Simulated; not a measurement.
# AlBrFH$_{2}$N: what the fields show

The calculation's input:

```
crystal:
  periodic: [false, false, false]
  atoms:
    - { symbol: "N", position_ang: [-0.4744, 1.0275, -0.1537] }
    - { symbol: Al, position_ang: [0.1639, -0.7019, 0.023] }
    - { symbol: F, position_ang: [1.7412, -0.9597, 0.7805] }
    - { symbol: Br, position_ang: [-1.0182, -2.5419, -0.7602] }
    - { symbol: H, position_ang: [-0.5547, 1.4803, 0.7746] }
    - { symbol: H, position_ang: [0.1842, 1.6316, -0.7103] }
basis:
  gaussian: { orbitals: def2-SVP }
hamiltonian:
  xc: pbe0
  dispersion: d4
relax:
  f_tol: 0.02
  max_steps: 50
output:
  orbitals: {}
```

Launched as:

```sh
dft run input.yaml --threads 2 --pin off --max-ram 3072MiB --backend cpu --events-out ev --progress --plain --runs-dir out
```

The fields are those of the run's last geometry, not of the input's.

Method: RKS PBE0-D4/def2-SVP.

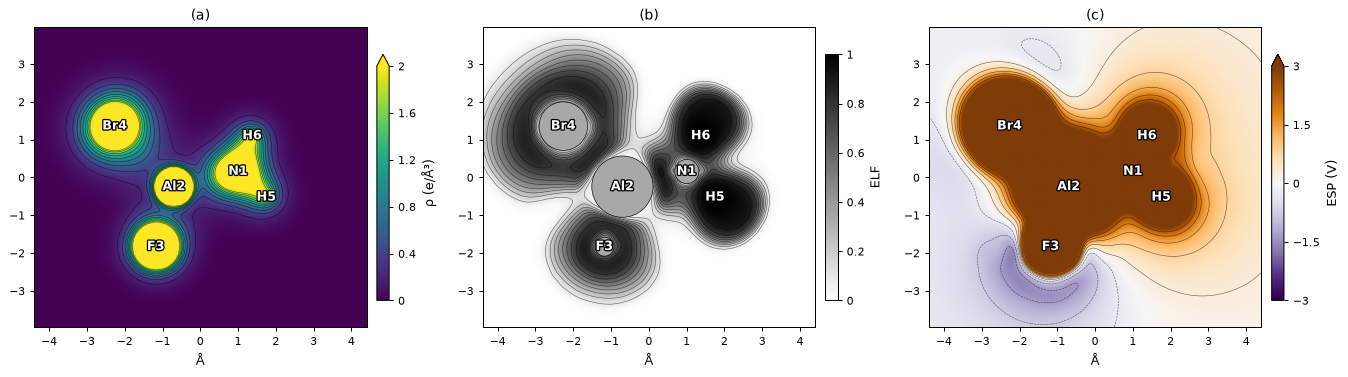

Figure 1. (a) total electron density; (b) electron localisation function; (c) molecular electrostatic potential on the molecular plane. Grey discs cover the atomic cores in the ELF map.

> Interpret the plot.

- Atoms in the plane: N, Al, F, Br and H.
- Al–F (1.66 Å): ρ is about 0.81 e/Å³ halfway; the ELF peaks at about 0.85 in the valence shell of F, 0.6 Å from its nucleus, and is about 0.25 at the midpoint.
- Al–N (1.75 Å): ρ is about 0.87 e/Å³ halfway; the ELF peaks at about 0.90 in the valence shell of N, 0.7 Å from its nucleus, and is about 0.60 at the midpoint.
- Al–Br (2.24 Å): ρ is about 0.67 e/Å³ halfway; the ELF peaks at about 0.85 in the valence shell of Br, 1.1 Å from its nucleus, and is about 0.85 at the midpoint.
- N–H (1.01 Å): ρ is about 2.7 e/Å³ halfway; the ELF climbs to about 1 towards the hydrogen, as it does in any bond to H; a covalent bond by its length.
- The ELF also peaks beside F3 and Br4, away from the bonds: lone-pair regions.
- In this plane, outside the dense part of the molecule, the potential is most negative (−1.6 V) near F3.

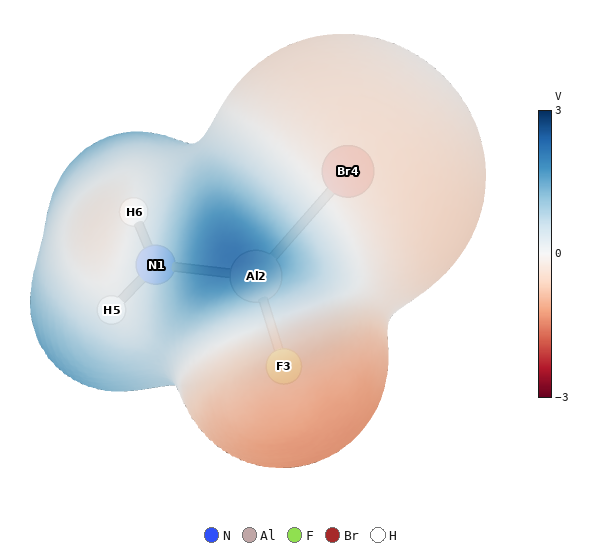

Figure 2. The electrostatic potential painted on the density surface at 0.001 e/bohr³, seen at a tilt; the colour scale runs from red (negative) to blue (positive).

> Which sites attract a positive test charge, and which a negative one?

A positive charge is drawn to the negative regions and a negative charge to the positive ones. The most negative region (about −1.3 V, or −30 kcal/mol for a unit charge) lies over F3, the most positive (about +2.2 V, or +51 kcal/mol for a unit charge) over Al2.

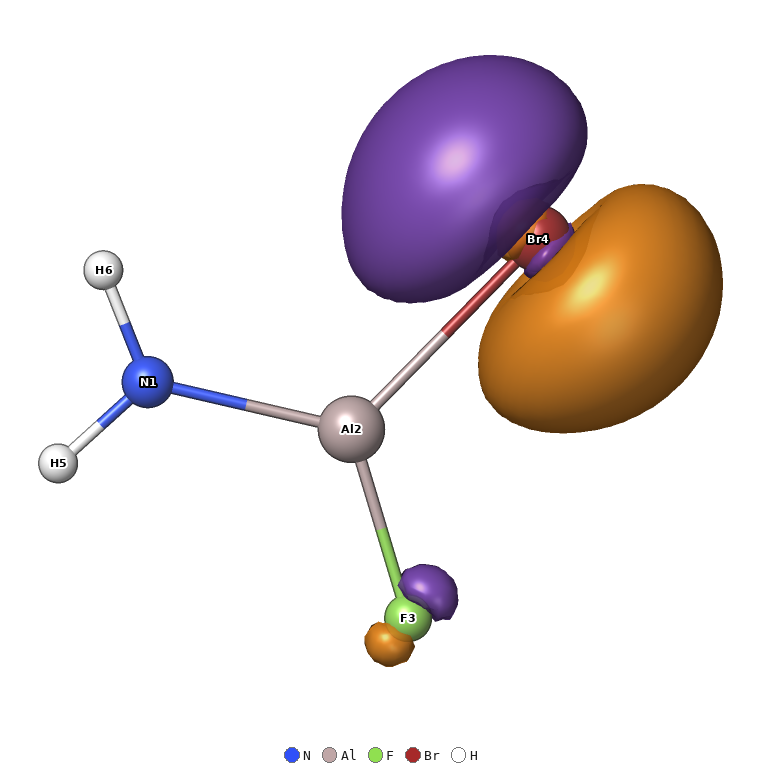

Figure 3. The HOMO−1 at ±0.15 Å⁻³ᐟ² (orange and purple are the two phases), seen across its widest extent.

> Describe this orbital and give its energy.

It lies mainly on Br4 (about 90 %); it is symmetric in the molecular plane (an in-plane orbital: σ, lone-pair or in-plane π type); largely a lone pair of Br4. Its energy is −8.61 eV.

The PBE0-D4/def2-SVP relaxation behind this (6 atoms in its input) needed 22 s on 2 threads of AMD EPYC 9R14 (Zen 4), with a peak memory of 0.21 GiB. The host was shared with other jobs. The program was a development build.
